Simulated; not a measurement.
**Run report: NaI (charge +1), single-point calculation**

NaI (Sodium Iodide), charge +1, multiplicity 2, computed with HSE06/STO-3G, UKS.

The geometry is that of the parent species in another charge or spin state. The geometry comes from this level: PBE0-D4/def2-TZVP.

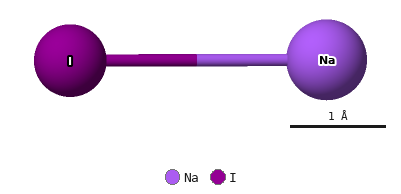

Figure 1. The structure as given in the input (ball-and-stick view, seen at a tilt). Sticks mark near contacts. Bond lengths as drawn: I–Na 2.71 Å.

The input:
```yaml
basis:
  gaussian: {orbitals: STO-3G}
crystal:
  periodic: [false, false, false]
  atoms:
    - {symbol: Na, position_ang: [-0.000000, 0.000000, 0.044310]}
    - {symbol: I, position_ang: [0.000000, -0.000000, 2.758810]}
total_charge: 1
magnetization: {spin_polarized: true, initial_magnetization: 1}
hamiltonian: {xc: {name: HSE06}}
accuracy: high
```

Run on 1 thread of Intel Xeon (Granite Rapids), 64 GiB of memory available, shared host.

Launch command:
```bash
dft run molecule.yaml --threads 1 --pin off --max-ram 3480MiB --events-out events.jsonl --progress --plain --runs-dir runs
```

Output:
```
Functional definition: HSE06
  name "HSE06"
  parameter a = 0.25
  parameter omega = 0.11/bohr
  exchange = pbe_x - a*pbe_x_sr(omega) + a*exact_x_sr(omega)
  correlation = pbe_c
477 factors; integrals over basis functions are off by at most 5.0e-9 eV
52 factors; integrals over basis functions are off by at most 1.4e-9 eV
mean field evaluation 1: about -190822.8386 eV, gradient 9.6e0 eV
mean field evaluation 2: about -190823.1944 eV, gradient 5.8e0 eV
mean field evaluation 4: about -190823.3108 eV, gradient 9.7e-2 eV
mean field evaluation 8: about -190823.3273 eV, gradient 3.2e-4 eV
mean field evaluation 16: about -190823.3273 eV, gradient 1.4e-8 eV
mean field evaluation 32: about -190823.3273 eV, gradient 9.1e-9 eV
mean field -190823.32728678 eV, -7012.6279330922 hartree, gradient 9.1e-9 eV, S^2 0.750177; 2 other end points of the search recorded, 0 dependent functions left out
reference -190823.32728849 eV, -7012.6279331551 hartree; 32, 31 occupied and 4, 5 virtual orbitals, 477 factors
Total energy: -190823.32728849 eV, -7012.6279331551 hartree
```

Summary:

| quantity | value |
| --- | --- |
| outcome | converged |
| total energy | −7012.627933 hartree |
| basis functions | 36 |
| ⟨S²⟩ | 0.750 |
| SCF solution under orbital rotations | stable |
| wall time | 3.3 s |
| peak memory | 0.19 GiB |
